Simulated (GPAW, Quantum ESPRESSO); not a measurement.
# Core-hole calculation of the Sn K edge in SnSe (Fm-3m), part 2 of 4

Aim: the Sn K edge of SnSe (Fm-3m) by two routes, a Lanczos recursion (XSpectra) and a sum over empty bands (GPAW), to see which features are robust.

Quantum ESPRESSO 7.5 and GPAW 26.7.0; core-hole supercells, plane-wave PAW LDA.

So far. Step 2 (Ground state of the crystal (Quantum ESPRESSO)): The mesh shows a gap of 0.62 eV, so the hole is first treated in a charged cell, without the excited electron. Step 3 (Spectrum without a core hole, Sn atom 1 (Quantum …): Main maxima below 30 eV (height): 3.5 eV (1.13) and 26.3 eV (1.15). A K edge sees empty p states on the absorber.

## Step 5: The atom with a core hole (Quantum ESPRESSO)

Level of this step: all-electron atom with a core hole and its PAW potential, LDA, scalar-relativistic (Quantum ESPRESSO).

The final state has one core electron fewer, so a PAW data set is made for an atom with that hole.

Sn.lda-dn-kjpaw-1sch.ld1.in

```
&input
   title='Sn', zed=50., rel=1, iswitch=3, dft='PZ',
   config='1s1 2s2 2p6 3s2 3p6 3d10 4s2 4p6 5s2 5p3 4d10'
/
&inputp
   file_pseudopw='Sn.lda-dn-kjpaw-1sch.UPF', author='',
   lpaw=.true.,
   pseudotype=3,
   lloc=-1,
   rcloc=1.9,
   which_augfun='PSQ',
   rmatch_augfun_nc=.true.,
   nlcc=.true.,
   new_core_ps=.true.,
   rcore=1.2,
   tm=.true.,
   zval=15,
   lgipaw_reconstruction=.true., use_paw_as_gipaw=.true.
/
6
5S  1  0  2.00  0.00  1.80  2.00  0.0
5S  1  0  0.00  3.00  1.80  2.00  0.0
5P  2  1  3.00  0.00  2.00  2.30  0.0
5P  2  1  0.00  6.00  2.00  2.30  0.0
4D  3  2  10.00  0.00  1.30  1.60  0.0
4D  3  2  0.00  4.50  1.30  1.60  0.0
```

Launch:

```
$ ld1.x < Sn.lda-dn-kjpaw-1sch.ld1.in > Sn.lda-dn-kjpaw-1sch.ld1.out
```

What it wrote:

```text
     [... banner and references ...]
PAW data will be used for GIPAW calculation
     --------------------------- All-electron run ----------------------------

     Sn
     scalar relativistic calculation

     atomic number is 50.00
     dft =PZ   lsd =0 sic =0 latt =0  beta=0.20 tr2=1.0E-14
     Exchange-correlation= PZ
                           (   1   1   0   0   0   0   0)
     mesh =1243 r(mesh) = 100.78374 a.u. xmin = -7.00 dx = 0.01250
     1 Ry =  13.60569312 eV, c = 137.03599908

     n l     nl                  e(Ry)          e(Ha)          e(eV)
     1 0     1S 1( 1.00)     -2178.3538     -1089.1769    -29638.0132
     2 0     2S 1( 2.00)      -334.3177      -167.1588     -4548.6235
     2 1     2P 1( 6.00)      -303.5703      -151.7852     -4130.2848
[...]
3 2     3D 1(10.00)       -38.0308       -19.0154      -517.4355
[...]
4 2     4D 1(10.00)        -2.4850        -1.2425       -33.8096

     final scf error:  5.0E-15 reached in  44 iterations

     Etot =  -10190.892875 Ry,   -5095.446438 Ha, -138654.161107 eV

     Ekin =   10562.472968 Ry,    5281.236484 Ha,  143709.765818 eV
     Encl =  -25145.689150 Ry,  -12572.844575 Ha, -342124.529940 eV
     Eh   =    4680.620857 Ry,    2340.310429 Ha,   63683.091009 eV
     Exc  =    -288.297550 Ry,    -144.148775 Ha,   -3922.487994 eV

     normalization and overlap integrals

     s(1S/1S) =  1.000000  <r> =   0.0289  <r2> =    0.0011  r(max) =   0.0188
     s(1S/2S) = -0.013463
     s(1S/3S) = -0.005650
     s(1S/4S) = -0.002550
[...]
s(2S/2S) =  1.000000  <r> =   0.1238  <r2> =    0.0181  r(max) =   0.1054
[...]
s(2P/2P) =  1.000000  <r> =   0.1074  <r2> =    0.0141  r(max) =   0.0832
[...]
Encl =  -25145.689150 Ry,  -12572.844575 Ha, -342124.529940 eV
     Eh   =    4680.620857 Ry,    2340.310429 Ha,   63683.091009 eV
     Exc  =    -288.297550 Ry,    -144.148775 Ha,   -3922.487994 eV

     normalization and overlap integrals

[...]
s(3S/5S) = -0.000336
[...]
s(3P/5P) = -0.000227
     s(3D/3D) =  1.000000  <r> =   0.3054  <r2> =    0.1106  r(max) =   0.2436
     s(3D/4D) = -0.000575
     s(4S/4S) =  1.000000  <r> =   0.7959  <r2> =    0.7170  r(max) =   0.7229
     s(4S/5S) = -0.000211
     s(4P/4P) =  1.000000  <r> =   0.8533  <r2> =    0.8320  r(max) =   0.7599
     s(4P/5P) = -0.000141
     s(5S/5S) =  1.000000  <r> =   2.2326  <r2> =    5.6810  r(max) =   1.8926
     s(5P/5P) =  1.000000  <r> =   2.9023  <r2> =    9.8115  r(max) =   2.3408
     s(4D/4D) =  1.000000  <r> =   1.0300  <r2> =    1.2551  r(max) =   0.8504

     ------------------------ End of All-electron run ------------------------

     ---------------------- Testing the pseudopotential ----------------------

     Sn
     scalar relativistic calculation

     atomic number is 50.00   valence charge is 15.00
     dft = SLA  PZ   NOGX NOGC   lsd =0 sic =0 latt =0  beta=0.20 tr2=1.0E-14
     mesh =1243 r(mesh) = 100.78374 xmin = -7.00 dx = 0.01250

     n l     nl             e AE (Ry)        e PS (Ry)    De AE-PS (Ry)
     1 0     5S   1( 2.00)       -0.94713       -0.94713        0.00000
     2 1     5P   1( 3.00)       -0.36885       -0.36886        0.00000
     3 2     4D   1(10.00)       -2.48496       -2.48496        0.00000

     eps = 5.3E-15  iter =  3

     Etot =  -10190.892875 Ry,   -5095.446438 Ha, -138654.161107 eV
     Etotps =  -423.811402 Ry,    -211.905701 Ha,   -5766.247881 eV

     Ekin =     296.539723 Ry,     148.269862 Ha,    4034.628475 eV
     Encl =    -572.611841 Ry,    -286.305921 Ha,   -7790.780992 eV
     Ehrt =     140.558260 Ry,      70.279130 Ha,    1912.392556 eV
     Ecxc =    -288.297545 Ry,    -144.148772 Ha,   -3922.487920 eV
     (Ecc =     -23.285519 Ry,     -11.642759 Ha,    -316.815620 eV)

     ---------------------- End of pseudopotential test ----------------------
```

The job ended after 0.88 s (1 MPI rank of Arm Neoverse V1, shared host; peak memory 0.13 GiB).

Removing the core electron and adding it to the valence shell costs the free atom 29290.9 eV.

## Step 6: Supercell with FCH, Sn atom 1 (Quantum ESPRESSO)

The holes are 7.4 Å apart. The excited electron is left out and a uniform background balances the charge.

scf.in

```
&control
   calculation='scf', prefix='x', pseudo_dir='../pp', outdir='tmp', tprnfor=.true.
/
&system
   ibrav=0, nat=12, ntyp=3, nbnd=64
   ecutwfc=47, ecutrho=280
   occupations='fixed'
   tot_charge=1
/
&electrons
   conv_thr=1.2e-07, electron_maxstep=120
   mixing_beta=0.5
/
ATOMIC_SPECIES
Sn0 1.0 Sn.lda-dn-kjpaw-1sch.UPF
Sn 1.0 Sn.lda-dn-kjpaw.UPF
Se 1.0 Se.lda-n-kjpaw.UPF
CELL_PARAMETERS angstrom
  3.01000000 6.02000000 3.01000000
  6.02000000 -3.01000000 -3.01000000
  -3.01000000 6.02000000 -3.01000000
ATOMIC_POSITIONS crystal
Sn0  0.00000000 0.00000000 0.00000000
Sn   0.50000000 0.33333333 0.16666667
Sn   0.00000000 0.66666667 0.33333333
Sn   0.00000000 0.33333333 0.66666667
Sn   0.50000000 0.66666667 0.83333333
Sn   0.50000000 0.00000000 0.50000000
Se   0.75000000 0.00000000 0.75000000
Se   0.25000000 0.33333333 0.91666667
Se   0.75000000 0.66666667 0.08333333
Se   0.75000000 0.33333333 0.41666667
Se   0.25000000 0.66666667 0.58333333
Se   0.25000000 0.00000000 0.25000000
K_POINTS automatic
3 3 3 0 0 0
```

Launch:

```
$ OMP_NUM_THREADS=1 mpirun --oversubscribe --bind-to none -np 4 pw.x -nk 4 -in scf.in > scf.out
```

What it wrote:

```text
     [... banner and references ...]
[banner, memory and clock lines left out]
using ibrav=0 with symmetry is DISCOURAGED, use correct ibrav instead

     G-vector sticks info

     bravais-lattice index     =            0
     lattice parameter (alat)  =      13.9329  a.u.
     unit-cell volume          =    2208.3979 (a.u.)^3
     number of atoms/cell      =           12
     number of atomic types    =            3
     number of electrons       =       120.00
     number of Kohn-Sham states=           64
     kinetic-energy cutoff     =      47.0000  Ry
     charge density cutoff     =     280.0000  Ry
     scf convergence threshold =      1.2E-07
     mixing beta               =       0.5000
     number of iterations used =            8  plain     mixing
     Exchange-correlation= SLA  PZ   NOGX NOGC
                           (   1   1   0   0   0   0   0)

     celldm(1)=  13.932883  celldm(2)=   0.000000  celldm(3)=   0.000000
     celldm(4)=   0.000000  celldm(5)=   0.000000  celldm(6)=   0.000000

     crystal axes: (cart. coord. in units of alat)
               a(1) = (   0.408248   0.816497   0.408248 )
               a(2) = (   0.816497  -0.408248  -0.408248 )
               a(3) = (  -0.408248   0.816497  -0.408248 )

     reciprocal axes: (cart. coord. in units 2 pi/alat)
               b(1) = (  0.612372  0.612372  0.612372 )
               b(2) = (  0.816497 -0.000000 -0.816497 )
               b(3) = ( -0.204124  0.612372 -1.020621 )

     PseudoPot. #1 for Sn:     Pseudo is Projector augmented-wave + core cor, Zval = 15.0

     PseudoPot. #2 for Sn:     Pseudo is Projector augmented-wave + core cor, Zval = 14.0

[...]
ethr =  8.89E-09,  avg # of iterations =  2.9

     total energy              =   -3679.13163177 Ry
     estimated scf accuracy    <       0.00000058 Ry

     iteration #  9     ecut=    47.00 Ry     beta= 0.50
     Davidson diagonalization with overlap
     ethr =  4.86E-10,  avg # of iterations =  4.1

     End of self-consistent calculation

          k = 0.0000 0.0000 0.0000 ( 11997 PWs)   bands (ev):

   -22.1338 -22.1314 -22.1296 -22.1242 -22.1233 -13.6681 -13.6657 -13.6652
   -13.6651 -13.6603 -13.6549 -13.6513 -13.6501 -13.6486 -13.6458 -13.6456
   -13.6444 -13.6439 -13.6426 -13.6369 -13.5991 -13.5989 -13.5964 -13.5960
[...]
4.8807   4.9934   5.5257   5.5745   5.5907   5.6959   5.7765   5.8669
     5.8680   6.7646   6.9803   7.4970   8.1633   8.1945   8.6599   8.9607

     [... bands of 9 further k-points ...]

     highest occupied, lowest unoccupied level (ev):     7.5218    7.8378

!    total energy              =   -3679.13163198 Ry
     total all-electron energy =   -101035.648108 Ry
     estimated scf accuracy    <       0.00000009 Ry

     The total energy is the sum of the following terms:
     one-electron contribution =    -385.28539109 Ry
     hartree contribution      =     271.58154521 Ry
     xc contribution           =    -323.43543507 Ry
     ewald contribution        =    -670.22149489 Ry
     one-center paw contrib.   =   -2571.77085613 Ry

     convergence has been achieved in   9 iterations

     Forces acting on atoms (cartesian axes, Ry/au):

     atom    1 type  1   force =     0.00000000    0.00000000    0.00000000
     atom    2 type  2   force =    -0.00215756    0.00000000    0.00215756
     atom    3 type  2   force =    -0.00073063    0.00000000    0.00073063
[...]
atom   11 type  3   force =     0.00134639    0.00032055   -0.01104059
     atom   12 type  3   force =     0.00191473   -0.00930238    0.00191473

     Total force =     0.026528     Total SCF correction =     0.000757

     XML data file, charge density, pseudopotentials, collected wavefunctions
```

It took 60 s on 4 MPI ranks; peak memory 0.36 GiB; 4 min of CPU time.

Energy with the hole: -1374660.023 eV, cores included.

## Step 7: Spectrum with FCH, Sn atom 1 (Quantum ESPRESSO)

The Lanczos recursion gives the spectrum without computing empty bands; each polarisation needs a run of its own on the full k mesh. xe0 is set between filled and empty states, and states below it are cut. The file of filecore holds the core orbital, taken from the hole-free data set.

xspectra.in

```
&input_xspectra
   calculation='xanes_dipole', edge='K'
   prefix='x', outdir='tmp', xiabs=1, xe0=7.6798
   xonly_plot=.false., x_save_file='xanes.sav'
   xniter=3000, xcheck_conv=20, xerror=0.005
   xcoordcrys=.false., xepsilon(1)=1, xepsilon(2)=0, xepsilon(3)=0
/
&plot
   xnepoint=501, xemin=-10, xemax=70, terminator=.true., cut_occ_states=.true.
   xgamma=0.4
/
&pseudos
   filecore='../Sn.wfc'
/
&cut_occ
   cut_desmooth=0.1, cut_stepl=0.05, cut_stepu=0.05, cut_ierror=1e-5
/
3 3 3 0 0 0
```

xspectra_1.in, as its differences from xspectra.in of step 7:

```diff
@@ -5,3 +5,3 @@
    xniter=3000, xcheck_conv=20, xerror=0.005
-   xcoordcrys=.false., xepsilon(1)=1, xepsilon(2)=0, xepsilon(3)=0
+   xcoordcrys=.false., xepsilon(1)=0, xepsilon(2)=1, xepsilon(3)=0
 /
```

Launch:

```
$ OMP_NUM_THREADS=1 mpirun --oversubscribe --bind-to none -np 4 xspectra.x -nk 4 -in xspectra.in > xspectra.out
```

What it wrote:

```text
     [... banner and references ...]
Reading input_file

     calculation: xanes_dipole

     xepsilon  [cartesian coordinates]:   1.000000   0.000000   0.000000

     xonly_plot: FALSE
        => complete calculation: Lanczos + spectrum plot

     filecore (core-wavefunction file): ../Sn.wfc

     main plot parameters:
        cut_occ_states: TRUE
        gamma_mode:  constant
        -> using xgamma [eV]:  0.40
        xemin [eV]: -10.00
        xemax [eV]:  70.00
        xnepoint:  501
        xe0 [eV]:   7.679800 (energy zero read in input file)

     WARNING: variable ef_r is obsolete

                      Reading SCF save directory: x.save

     tmp/x.save/

     Exchange-correlation= PZ
                           (   1   1   0   0   0   0   0)

     G-vector sticks info

                           Getting the Fermi energy

     From SCF save directory:
        ehomo [eV]:    7.5218 (highest occupied level)
        elumo [eV]:    7.8378 (lowest occupied level)
        ef    [eV]:    7.5218

     -> ef (in eV) will be written in x_save_file

                           Energy zero of the spectrum

     -> ef will NOT be used as energy zero of the spectrum
       (because xe0 read in input file)

     G-vector sticks info

     bravais-lattice index     =            0
     lattice parameter (alat)  =      13.9329  a.u.
     unit-cell volume          =    2208.3979 (a.u.)^3
     number of atoms/cell      =           12
     number of atomic types    =            3
     number of electrons       =       120.00
     number of Kohn-Sham states=           64
     kinetic-energy cutoff     =      47.0000  Ry
     charge density cutoff     =     280.0000  Ry
     Exchange-correlation= PZ
                           (   1   1   0   0   0   0   0)

     celldm(1)=  13.932883  celldm(2)=   0.000000  celldm(3)=   0.000000
     celldm(4)=   0.000000  celldm(5)=   0.000000  celldm(6)=   0.000000

     crystal axes: (cart. coord. in units of alat)
               a(1) = (   0.408248   0.816497   0.408248 )
               a(2) = (   0.816497  -0.408248  -0.408248 )
               a(3) = (  -0.408248   0.816497  -0.408248 )

     reciprocal axes: (cart. coord. in units 2 pi/alat)
               b(1) = (  0.612372  0.612372  0.612372 )
               b(2) = (  0.816497  0.000000 -0.816497 )
               b(3) = ( -0.204124  0.612372 -1.020621 )

     PseudoPot. #1 for Sn:     Pseudo is Projector augmented-wave + core cor, Zval = 15.0

     PseudoPot. #2 for Sn:     Pseudo is Projector augmented-wave + core cor, Zval = 14.0

     PseudoPot. #3 for Se:     Pseudo is Projector augmented-wave + core cor, Zval =  6.0

     atomic species   valence    mass     pseudopotential
     Sn0              15.00     1.00000     Sn( 1.00)
     Sn               14.00     1.00000     Sn( 1.00)
     Se                6.00     1.00000     Se( 1.00)

      4 Sym. Ops., with inversion, found

   Cartesian axes

     site n.     atom                  positions (alat units)
         1        Sn0    tau(   1) = (   0.0000000   0.0000000   0.0000000  )
         2        Sn     tau(   2) = (   0.4082483   0.4082483   0.0000000  )
         3        Sn     tau(   3) = (   0.4082483  -0.0000000  -0.4082483  )
         4        Sn     tau(   4) = (  -0.0000000   0.4082483  -0.4082483  )
         5        Sn     tau(   5) = (   0.4082483   0.8164966  -0.4082483  )
         6        Sn     tau(   6) = (   0.0000000   0.8164966   0.0000000  )
         7        Se     tau(   7) = (  -0.0000000   1.2247449  -0.0000000  )
         8        Se     tau(   8) = (  -0.0000000   0.8164966  -0.4082483  )
         9        Se     tau(   9) = (   0.8164966   0.4082483   0.0000000  )
        10        Se     tau(  10) = (   0.4082483   0.8164966   0.0000000  )
        11        Se     tau(  11) = (   0.4082483   0.4082483  -0.4082483  )
        12        Se     tau(  12) = (   0.0000000   0.4082483   0.0000000  )

     number of k points=    27
                       cart. coord. in units 2pi/alat
[...]
k(    4) = (   0.2721655   0.0000000  -0.2721655), wk =   0.0740741
        k(    5) = (   0.2041241   0.2041241  -0.6123724), wk =   0.0740741
[...]
k(   25) = (   0.9525793   0.4082483  -0.1360828), wk =   0.0740741
        k(   26) = (   0.8845380   0.6123724  -0.4762897), wk =   0.0740741
        k(   27) = (   0.8164966   0.8164966  -0.8164966), wk =   0.0740741

     Dense  grid:   174519 G-vectors     FFT dimensions: (  75,  75,  75)

     Smooth grid:    96223 G-vectors     FFT dimensions: (  64,  64,  64)

     The potential is recalculated from file :
     tmp/x.save/charge-density

     Starting wfcs are   78 atomic wfcs
     Checking if some PAW data can be deallocated...

               Reading core wavefunction file for the absorbing atom

     ../Sn.wfc successfully read

                              Attributing the PAW radii
                     for the absorbing atom [units: Bohr radius]

        PAW proj 1: r_paw(l= 0)= 3.00  (1.5*r_cut)
        PAW proj 2: r_paw(l= 0)= 3.00  (1.5*r_cut)
        PAW proj 3: r_paw(l= 1)= 3.45  (1.5*r_cut)
        PAW proj 4: r_paw(l= 1)= 3.45  (1.5*r_cut)
        PAW proj 5: r_paw(l= 2)= 2.40  (1.5*r_cut)
        PAW proj 6: r_paw(l= 2)= 2.40  (1.5*r_cut)

        NB: The calculation will not necessary use all these r_paw values.
            - For a edge in the electric-dipole approximation,
              only the r_paw(l=1) values are used.
            - For a K edge in the electric-quadrupole approximation,
              only the r_paw(l=2) values are used.

            - For a L2 or L3 edge in the electric-quadrupole approximation,

              all projectors (s, p and d) are used.

                          Starting XANES calculation
                     in the electric dipole approximation

     Method of calculation based on the Lanczos recursion algorithm
        - STEP 1: Construction of a kpoint-dependent Lanczos basis,
          in which the Hamiltonian is tridiagonal (each 'iter'
          corresponds to the calculation of one more Lanczos vector)
        - STEP 2: Calculation of the cross-section as a continued fraction
          averaged over the k-points.

     ... Begin STEP 1 ...

        Radial transition matrix element(s) used in the calculation of the
        initial vector of the Lanczos basis (|tilde{phi}_abs> normalized)
        | For PAW proj. (l=1) #1: radial matrix element =   0.001160904
        | For PAW proj. (l=1) #2: radial matrix element =   0.002120382

NB: the     7 k-point are not all listed below because npool=  4
        |-------------------------------------------------------------
        ! k-point #     1:  ( 0.0000,  0.0000,  0.0000),  0.0741,   1
        |-------------------------------------------------------------
 okvan= T
        |   Norm of the initial Lanczos vector: 0.15720745E-02
        |   Estimated error at iter     20:   1.00657482
        |   Estimated error at iter     40:   0.24163603
        |   Estimated error at iter     60:   0.12740186
        |   Estimated error at iter     80:   0.12214548
        |   Estimated error at iter    100:   0.13735502
[...]
!   => CONVERGED at iter    640 with error=  0.00207245
        |-------------------------------------------------------------
        ! k-point #     2:  (-0.0680,  0.2041, -0.3402),  0.0741,   1
        |-------------------------------------------------------------
 okvan= T
        |   Norm of the initial Lanczos vector: 0.15720766E-02
[...]
!   => CONVERGED at iter    660 with error=  0.00449926
        |-------------------------------------------------------------
     [... 4 further k-points ...]
        ! k-point #     7:  ( 0.5443,  0.0000, -0.5443),  0.0741,   1
        |-------------------------------------------------------------
 okvan= T
        |   Norm of the initial Lanczos vector: 0.15720761E-02
[...]
|   Estimated error at iter    620:   0.00663154
        |   Estimated error at iter    640:   0.00534808
        |   Estimated error at iter    660:   0.00505951
        !   => CONVERGED at iter    680 with error=  0.00203338

     Results of STEP 1 successfully written in x_save_file
     x_save_file name:
     ->  xanes.sav
     x_save_file version:  2

     ... End STEP 1 ...

     ... Begin STEP 2 ...

     The spectrum is calculated using the following parameters:
        xe0 [eV]:    7.6798
        the occupied states are elimintate from the spectrum
        xemin [eV]: -10.00
        xemax [eV]:  70.00
        xnepoint:  501
        constant broadening parameter [eV]:    0.400
        Core level energy [eV]: -0.2920E+05
         (from electron binding energy of neutral atoms in X-ray data booklet)

     Cross-section successfully written in xanes.dat

     ... End STEP 2 ...

                                END JOB XSpectra
```

Wall time 2 min (4 MPI ranks); peak memory 0.22 GiB; 8.2 min of CPU time.

The Sn K spectrum, Sn atom 1, full core hole (charged cell) (energy from the lowest empty level; intensity scaled to a mean of 1 over the first 20 eV; folded afterwards to Lorentzian half width 4.25 eV; the points at xe0, where the cut of filled states can leave a spike, are interpolated):

```tsv
E (eV)	intensity
-2.0	0.72
-0.5	0.94
1.0	1.13
2.5	1.18
4.0	1.12
5.5	1.02
7.0	0.94
8.5	0.91
10.0	0.90
11.5	0.92
13.0	0.94
14.5	0.96
16.0	0.99
17.5	1.00
19.0	1.00
20.5	1.02
22.0	1.06
23.5	1.11
25.0	1.14
26.5	1.14
28.0	1.11
29.5	1.09
31.0	1.08
```

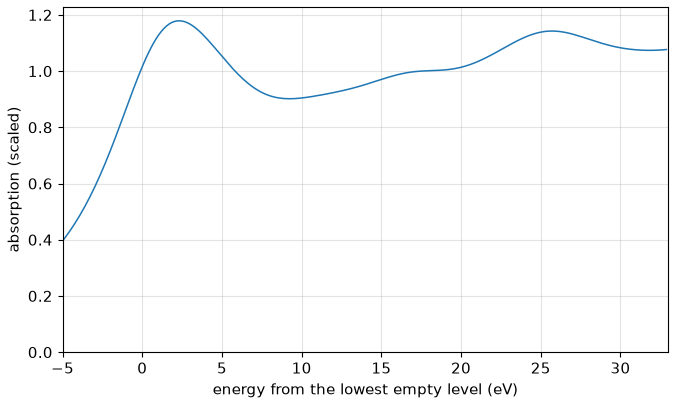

The Sn K edge, Sn atom 1, full core hole (charged cell): main maxima at 2.3 and 25.7 eV.

Main maxima below 30 eV (height): 2.3 eV (1.18) and 25.7 eV (1.14). 

(Part 2 of 4 ends here.)

[Banner, clock and machine lines of the logs are left out without a mark of their own.]

[Logs are printed without paths, hosts, clocks, repeated set-up lines and the standing remarks that a program may print on its own settings, such as how far it seeks lower states.]

[Hosts, paths, dates, database ids (printed as entryN), source tags and the programs' standing remarks are cut or masked in the printed files.]

[Lists of maxima count a maximum above −3 eV only where it reaches 4 % of the highest in the window and stands out from its surroundings by 2 % of it (1.5 % where it reaches 55 %); shoulders and weaker maxima are passed over, and of the rest the first, up to two pre-edge ones and the few strongest are named.]
